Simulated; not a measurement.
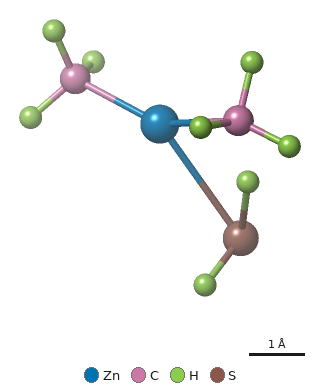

C2H8SZn, before the constrained relaxation. The picture is a ball-and-stick view, seen from a free direction.

The reaction that was planned forms Zn1–S5, C2–H4 and breaks Zn1–C2, H4–S5 (atoms numbered from 1 in input order).

Theory: RKS PBE0-D4/def2-SVP.

Input file:
```yaml
crystal:
  periodic: [false, false, false]
  atoms:
    - {symbol: Zn, position_ang: [-0.135500, -0.352000, -0.059600]}
    - {symbol: C, position_ang: [0.922400, 1.272000, 0.970900]}
    - {symbol: C, position_ang: [-0.494900, -2.326400, -0.308900]}
    - {symbol: H, position_ang: [-0.262400, 1.636900, -0.032500]}
    - {symbol: S, position_ang: [-1.424700, 1.687100, -1.131500]}
    - {symbol: H, position_ang: [1.940400, 1.079400, 0.624400]}
    - {symbol: H, position_ang: [0.871200, 2.352400, 1.106300]}
    - {symbol: H, position_ang: [0.820100, 0.866400, 1.981000]}
    - {symbol: H, position_ang: [-1.512700, -2.559100, -0.013900]}
    - {symbol: H, position_ang: [-0.375900, -2.621500, -1.345200]}
    - {symbol: H, position_ang: [0.176300, -2.929600, 0.291600]}
    - {symbol: H, position_ang: [-0.524200, 1.894500, -2.082600]}
basis:
  gaussian: {orbitals: def2-SVP}
hamiltonian: {xc: pbe0, dispersion: d4}
relax: {f_tol: 0.04, max_steps: 150, escape_saddle: false, constraints: [{distance: [0, 4]}, {distance: [1, 3]}, {distance: [0, 1]}, {distance: [3, 4]}]}
```

Command:
```bash
dft run in.yaml --threads 8 --pin off --events-out ev --progress --plain --max-ram 19148MiB
```

> Predict the outcome.

Over 4 geometry steps the energy falls by 10.2 kJ/mol. The largest force component left free by the constraints goes from 1.2 to 0.029 eV/Å. The atom that moves furthest after the best rigid fit is H12 (0.17 Å). Largest moves by element: H 0.17 Å, C 0.07 Å, Zn 0.07 Å, S 0.05 Å. Near-neighbour distances that change, for instance: Zn1–C3 2.022 → 1.945 Å, S5–H12 1.326 → 1.352 Å, C3–H10 1.084 → 1.101 Å, C2–H6 1.092 → 1.103 Å. Among the angles between lasting bonds that change: Zn1–C2–H7 140.3° → 132.3°, Zn1–S5–H12 94.6° → 90.3°, Zn1–C2–H6 99.8° → 103.0°.

Final geometry:

```xyz
12

Zn   -0.1881   -0.3530   -0.0213
C     0.9406    1.2350    0.9901
C    -0.4917   -2.2525   -0.3124
H    -0.2357    1.5707   -0.0334
S    -1.4223    1.7178   -1.0971
H     1.9740    1.0615    0.6473
H     0.7969    2.3269    1.0451
H     0.8444    0.8687    2.0268
H    -1.5188   -2.5231   -0.0203
H    -0.3704   -2.5062   -1.3772
H     0.2079   -2.8707    0.2709
H    -0.5367    1.7249   -2.1186
```

After the run, drawn alike:

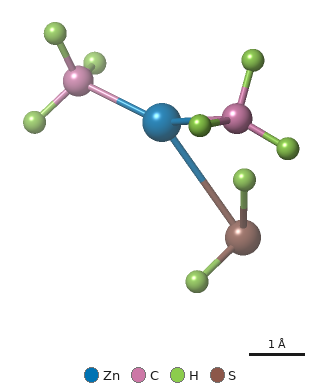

Run time: the PBE0-D4/def2-SVP run behind this (12 atoms in its input) took 7.5 s of wall time on 8 threads of Arm Neoverse V2. The host was shared, so the time is rough. The program was a development build.
